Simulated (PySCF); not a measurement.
**Geometry relaxation of Si₃PH₇SOF**

System: Si₃PH₇SOF, multiplicity 2.
Method: PBE0-D3(BJ)/def2-SVP geometry optimisation, gas phase (PySCF 2.14.0).

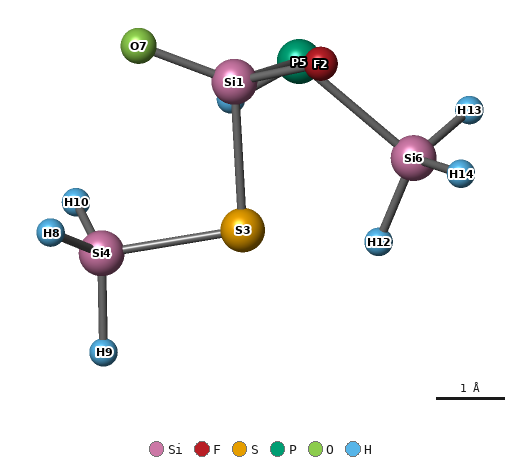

Fig. 1: The starting structure (ball-and-stick view, seen at a tilt; atoms are numbered from 1 in the order of the input).

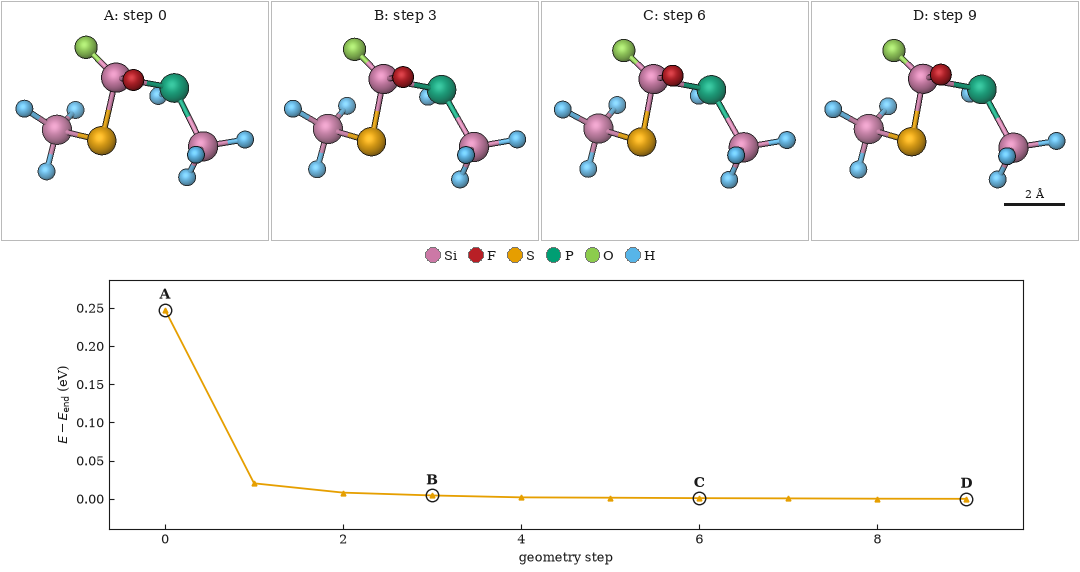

Fig. 2: Frames of the relaxation (ball-and-stick view, seen at a tilt) above the curves, on which the letters mark them (steps are counted from 0).

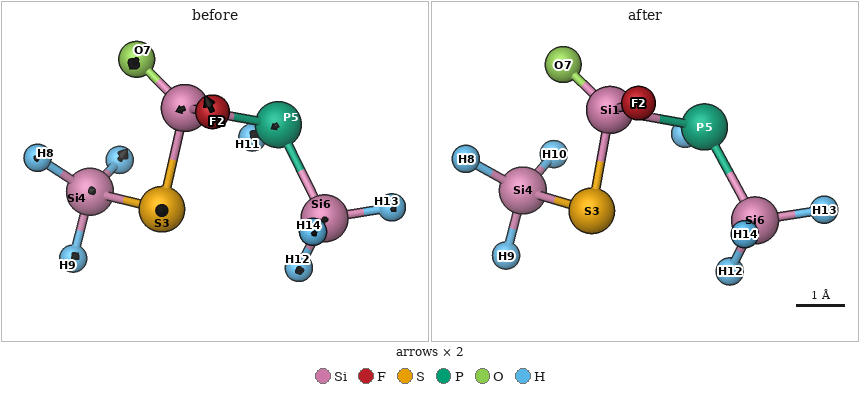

Fig. 3: Before (left) and after (right) the relaxation, at one scale (ball-and-stick view, seen at a tilt). The black arrows give the displacements, magnified 2 times. After 9 geometry steps the energy has fallen by 0.248 eV. The largest force component goes from 1.3 to 0.013 eV/Å. The largest moves after the best rigid fit, 0.21 Å, are those of F2 and O7. Largest moves by element: O 0.21 Å, F 0.21 Å, S 0.20 Å, H 0.17 Å, Si 0.11 Å, P 0.09 Å. Distances before and after: Si1–S3 2.229 → 2.172 Å, S3–Si4 2.135 → 2.191 Å, Si4–H10 1.441 → 1.486 Å, Si1–F2 1.573 → 1.614 Å. Among the angles that change: Si1–S3–Si4 97.7° → 91.4°, Si1–P5–H11 99.0° → 105.0°, P5–Si1–O7 119.2° → 113.9°. (Atoms are counted from 1 in the order of the input.)

The input and output of the run follow.

Input file:
```
{"job": {"xc": "PBE0", "basis": "def2-SVP", "d3": "d3bj", "grid": 2, "kind": "geom", "shake": 0.01}, "charge": 0, "multiplicity": 2}
Si     1.493568     0.325939     0.922006
F      2.430018    -0.928116     1.079754
S     -0.552337    -0.551411     1.031393
Si    -1.577832     1.194878     1.706524
P      1.220227     0.275797    -1.376179
Si     0.294027    -1.629953    -2.109945
O      1.655836     1.673570     1.623989
H     -1.062717     1.596221     2.992099
H     -2.966447     0.661309     1.786357
H     -1.476638     2.191076     0.670271
H      0.144883     1.148841    -1.485802
H     -1.154315    -1.523894    -2.079067
H      0.767143    -1.736179    -3.491758
H      0.778108    -2.712685    -1.255234
```

The first line tells a small driver script what to run in PySCF; the rest is the geometry in Å.

Command:
```bash
OMP_NUM_THREADS=1 python <driver script> task.json out
```

The program's output:
```
step   0  E = -1785.93637985  max force = 0.026063
step   1  E = -1785.94473313  max force = 0.004343
step   2  E = -1785.94518144  max force = 0.002417
step   3  E = -1785.94531677  max force = 0.001534
step   4  E = -1785.94540875  max force = 0.000572
step   5  E = -1785.94542538  max force = 0.000318
step   6  E = -1785.94544660  max force = 0.000430
step   7  E = -1785.94545824  max force = 0.000497
step   8  E = -1785.94547305  max force = 0.000470
step   9  E = -1785.94547963  max force = 0.000261
optimisation converged
```

Trajectory as extended XYZ (Å, eV, eV/Å), 10 frames, from step=0 to step=9:
```
14
Properties=species:S:1:pos:R:3:forces:R:3 step=0 energy=-48597.80424
Si    1.4936    0.3259    0.9220   -1.2856   0.7093   0.1245
F     2.4300   -0.9281    1.0797    1.0537  -1.3402   0.1566
S    -0.5523   -0.5514    1.0314    0.8023  -0.6199  -0.3229
Si   -1.5778    1.1949    1.7065   -0.4304  -0.6325  -0.1005
P     1.2202    0.2758   -1.3762    0.3905   0.0133   0.3996
Si    0.2940   -1.6300   -2.1099    0.1347   0.1412   0.0233
O     1.6558    1.6736    1.6240   -0.0078   0.4100   0.0040
H    -1.0627    1.5962    2.9921    0.2399   0.3321   0.7614
H    -2.9665    0.6613    1.7864   -0.1186   0.1713   0.0866
H    -1.4766    2.1911    0.6703    0.0192   0.8029  -0.5836
H     0.1449    1.1488   -1.4858   -0.5062   0.5538  -0.2745
H    -1.1543   -1.5239   -2.0791   -0.7038   0.0532  -0.0127
H     0.7671   -1.7362   -3.4918    0.1800  -0.2072  -0.4986
H     0.7781   -2.7127   -1.2552    0.2320  -0.3873   0.2369
14
Properties=species:S:1:pos:R:3:forces:R:3 step=1 energy=-48598.03154
Si    1.4923    0.2830    0.9971    0.2233  -0.0759  -0.1450
F     2.5497   -0.9395    1.0452    0.0071   0.0947  -0.0179
S    -0.4277   -0.7082    1.0676   -0.2141  -0.0503   0.1278
Si   -1.4651    1.1079    1.6965   -0.0445   0.0327   0.1169
P     1.0902    0.3511   -1.3208   -0.0907   0.1260  -0.0071
Si    0.1939   -1.5644   -2.1493    0.0556  -0.0426  -0.0423
O     1.6287    1.6610    1.6565   -0.0681  -0.0005   0.0149
H    -0.9682    1.5394    3.0234   -0.0009  -0.0144   0.0383
H    -2.8894    0.6736    1.7842   -0.0114   0.0020  -0.0238
H    -1.3306    2.1736    0.6714    0.0288   0.0046  -0.0698
H     0.0067    1.2717   -1.4694    0.1747  -0.0992   0.0046
H    -1.2895   -1.4643   -2.1359   -0.0261  -0.0213   0.0043
H     0.6917   -1.7252   -3.5465   -0.0101   0.0289  -0.0134
H     0.7108   -2.6761   -1.3052   -0.0237   0.0153   0.0125
14
Properties=species:S:1:pos:R:3:forces:R:3 step=2 energy=-48598.04374
Si    1.4646    0.2848    0.9770    0.0123  -0.1168  -0.0940
F     2.5269   -0.9312    1.0385    0.0103   0.0370  -0.0150
S    -0.4747   -0.6920    1.1160    0.0290   0.0290  -0.0210
Si   -1.4772    1.1372    1.7705    0.0378   0.0379  -0.0122
P     1.0943    0.3275   -1.3487   -0.0422  -0.0339   0.1243
Si    0.2201   -1.5929   -2.1942    0.0161  -0.0018  -0.0144
O     1.6042    1.6721    1.6160   -0.0527   0.0348   0.0226
H    -0.9686    1.5470    3.1016   -0.0091  -0.0125   0.0133
H    -2.9103    0.7300    1.8531   -0.0003   0.0030  -0.0031
H    -1.3184    2.2006    0.7424    0.0000  -0.0107  -0.0027
H     0.0293    1.2505   -1.5271    0.0236   0.0164  -0.0261
H    -1.2652   -1.5038   -2.2119   -0.0055  -0.0112   0.0106
H     0.7470   -1.7459   -3.5820   -0.0091   0.0206   0.0032
H     0.7214   -2.7003   -1.3364   -0.0105   0.0082   0.0146
14
Properties=species:S:1:pos:R:3:forces:R:3 step=3 energy=-48598.04742
Si    1.4639    0.2814    0.9742    0.0090  -0.0616  -0.0789
F     2.5408   -0.9215    1.0250    0.0087   0.0196   0.0023
S    -0.4722   -0.6990    1.1112    0.0150  -0.0088   0.0002
Si   -1.4640    1.1367    1.7651    0.0421   0.0563  -0.0181
P     1.0822    0.3287   -1.3423   -0.0066  -0.0479   0.0689
Si    0.2116   -1.5930   -2.1868    0.0005   0.0078  -0.0082
O     1.5849    1.6683    1.6192   -0.0293   0.0234   0.0296
H    -0.9729    1.5298    3.1084   -0.0136  -0.0138   0.0017
H    -2.9026    0.7444    1.8220   -0.0019  -0.0005   0.0018
H    -1.2777    2.2020    0.7433   -0.0118  -0.0113   0.0113
H     0.0206    1.2529   -1.5216   -0.0051   0.0357  -0.0219
H    -1.2747   -1.5145   -2.1944    0.0022  -0.0060   0.0064
H     0.7314   -1.7356   -3.5780   -0.0070   0.0058   0.0001
H     0.7222   -2.6972   -1.3305   -0.0022   0.0014   0.0047
14
Properties=species:S:1:pos:R:3:forces:R:3 step=4 energy=-48598.04993
Si    1.4656    0.2762    0.9686   -0.0085   0.0084  -0.0157
F     2.5621   -0.9081    1.0115    0.0087   0.0009   0.0083
S    -0.4651   -0.7107    1.1120   -0.0058  -0.0272   0.0049
Si   -1.4412    1.1385    1.7588    0.0219   0.0294  -0.0064
P     1.0679    0.3266   -1.3361    0.0036  -0.0276  -0.0032
Si    0.1949   -1.5936   -2.1793   -0.0123   0.0090   0.0023
O     1.5588    1.6610    1.6254    0.0043   0.0059   0.0125
H    -0.9762    1.5118    3.1164   -0.0043  -0.0060  -0.0006
H    -2.8854    0.7615    1.7873   -0.0034  -0.0028   0.0039
H    -1.2295    2.2051    0.7451   -0.0112  -0.0003   0.0060
H     0.0160    1.2615   -1.5212    0.0003   0.0170  -0.0044
H    -1.2919   -1.5247   -2.1709    0.0018   0.0025   0.0017
H     0.7014   -1.7258   -3.5760   -0.0027  -0.0063  -0.0020
H     0.7161   -2.6959   -1.3269    0.0077  -0.0029  -0.0074
14
Properties=species:S:1:pos:R:3:forces:R:3 step=5 energy=-48598.05038
Si    1.4662    0.2759    0.9659   -0.0116   0.0137   0.0029
F     2.5661   -0.9050    1.0125    0.0071  -0.0008   0.0062
S    -0.4639   -0.7123    1.1128   -0.0027  -0.0129  -0.0004
Si   -1.4351    1.1404    1.7607    0.0059   0.0086   0.0008
P     1.0693    0.3220   -1.3379    0.0032  -0.0164  -0.0075
Si    0.1882   -1.5950   -2.1796   -0.0126   0.0055   0.0022
O     1.5546    1.6610    1.6234    0.0053  -0.0004   0.0011
H    -0.9717    1.5088    3.1199    0.0014  -0.0013  -0.0005
H    -2.8797    0.7635    1.7899   -0.0005  -0.0009   0.0026
H    -1.2265    2.2086    0.7487   -0.0037   0.0011   0.0009
H     0.0249    1.2649   -1.5276    0.0033   0.0072  -0.0016
H    -1.2983   -1.5220   -2.1664    0.0004   0.0022   0.0015
H     0.6898   -1.7286   -3.5779   -0.0023  -0.0038  -0.0015
H     0.7095   -2.6989   -1.3295    0.0068  -0.0018  -0.0067
14
Properties=species:S:1:pos:R:3:forces:R:3 step=6 energy=-48598.05096
Si    1.4676    0.2761    0.9617   -0.0084   0.0036   0.0221
F     2.5722   -0.8999    1.0199    0.0009   0.0011   0.0016
S    -0.4616   -0.7138    1.1138    0.0058   0.0122  -0.0070
Si   -1.4247    1.1434    1.7658   -0.0151  -0.0182   0.0102
P     1.0761    0.3100   -1.3427    0.0053   0.0015  -0.0050
Si    0.1729   -1.5976   -2.1812   -0.0087  -0.0003  -0.0006
O     1.5502    1.6640    1.6153    0.0018  -0.0056  -0.0145
H    -0.9558    1.5071    3.1242    0.0068   0.0054  -0.0014
H    -2.8693    0.7652    1.8046    0.0034   0.0021   0.0000
H    -1.2269    2.2129    0.7537    0.0066   0.0011  -0.0046
H     0.0485    1.2698   -1.5418    0.0039  -0.0049   0.0002
H    -1.3125   -1.5116   -2.1573   -0.0018  -0.0009   0.0021
H     0.6634   -1.7349   -3.5833   -0.0025   0.0028  -0.0012
H     0.6934   -2.7072   -1.3380    0.0019  -0.0001  -0.0020
14
Properties=species:S:1:pos:R:3:forces:R:3 step=7 energy=-48598.05127
Si    1.4706    0.2761    0.9598   -0.0014  -0.0073   0.0235
F     2.5777   -0.8971    1.0287   -0.0045   0.0034  -0.0008
S    -0.4578   -0.7144    1.1155    0.0081   0.0203  -0.0059
Si   -1.4177    1.1445    1.7688   -0.0195  -0.0256   0.0098
P     1.0836    0.2993   -1.3457    0.0069   0.0087  -0.0022
Si    0.1586   -1.5988   -2.1817   -0.0036  -0.0019  -0.0029
O     1.5508    1.6676    1.6061   -0.0014  -0.0037  -0.0177
H    -0.9413    1.5103    3.1240    0.0071   0.0075  -0.0013
H    -2.8617    0.7644    1.8175    0.0043   0.0027  -0.0009
H    -1.2286    2.2120    0.7530    0.0094   0.0011  -0.0048
H     0.0688    1.2717   -1.5504    0.0023  -0.0080   0.0004
H    -1.3258   -1.5008   -2.1466   -0.0023  -0.0033   0.0027
H     0.6376   -1.7367   -3.5878   -0.0031   0.0057  -0.0009
H     0.6785   -2.7147   -1.3464   -0.0022   0.0004   0.0010
14
Properties=species:S:1:pos:R:3:forces:R:3 step=8 energy=-48598.05168
Si    1.4794    0.2751    0.9586    0.0083  -0.0176   0.0167
F     2.5897   -0.8935    1.0460   -0.0107   0.0048  -0.0034
S    -0.4473   -0.7159    1.1217    0.0073   0.0199   0.0002
Si   -1.4063    1.1451    1.7713   -0.0147  -0.0242   0.0027
P     1.0976    0.2798   -1.3489    0.0077   0.0122   0.0004
Si    0.1310   -1.5994   -2.1808    0.0044  -0.0017  -0.0047
O     1.5565    1.6749    1.5871   -0.0050   0.0018  -0.0149
H    -0.9167    1.5227    3.1185    0.0042   0.0071  -0.0008
H    -2.8484    0.7607    1.8373    0.0033   0.0022  -0.0012
H    -1.2305    2.2044    0.7446    0.0084   0.0014  -0.0018
H     0.1039    1.2723   -1.5607   -0.0010  -0.0072   0.0001
H    -1.3511   -1.4803   -2.1220   -0.0023  -0.0055   0.0031
H     0.5859   -1.7342   -3.5953   -0.0033   0.0066  -0.0003
H     0.6496   -2.7283   -1.3625   -0.0065   0.0001   0.0041
14
Properties=species:S:1:pos:R:3:forces:R:3 step=9 energy=-48598.05186
Si    1.4884    0.2740    0.9591    0.0094  -0.0134   0.0074
F     2.6003   -0.8917    1.0583   -0.0094   0.0027  -0.0034
S    -0.4363   -0.7177    1.1298    0.0038   0.0097   0.0050
Si   -1.3989    1.1441    1.7699   -0.0047  -0.0130  -0.0047
P     1.1073    0.2665   -1.3495    0.0052   0.0076  -0.0001
Si    0.1103   -1.5985   -2.1780    0.0063  -0.0003  -0.0030
O     1.5640    1.6808    1.5719   -0.0050   0.0045  -0.0077
H    -0.9030    1.5362    3.1106    0.0009   0.0038   0.0001
H    -2.8393    0.7562    1.8455    0.0011   0.0010  -0.0005
H    -1.2292    2.1946    0.7328    0.0037   0.0017   0.0013
H     0.1263    1.2708   -1.5635   -0.0021  -0.0030  -0.0003
H    -1.3697   -1.4660   -2.0995   -0.0013  -0.0043   0.0024
H     0.5454   -1.7280   -3.5993   -0.0022   0.0036   0.0000
H     0.6279   -2.7378   -1.3735   -0.0057  -0.0005   0.0035
```

Results in brief:

```csv
quantity,value
outcome,converged
total energy,−1785.945480 hartree
⟨S²⟩,0.756
dipole moment,5.14 D
point group,C1
hardware,"1 CPU thread, shared host"
wall time,5.4 min
peak memory,0.83 GiB
```

Hardware used: one thread of Arm Neoverse V1. The machine was shared with other jobs.
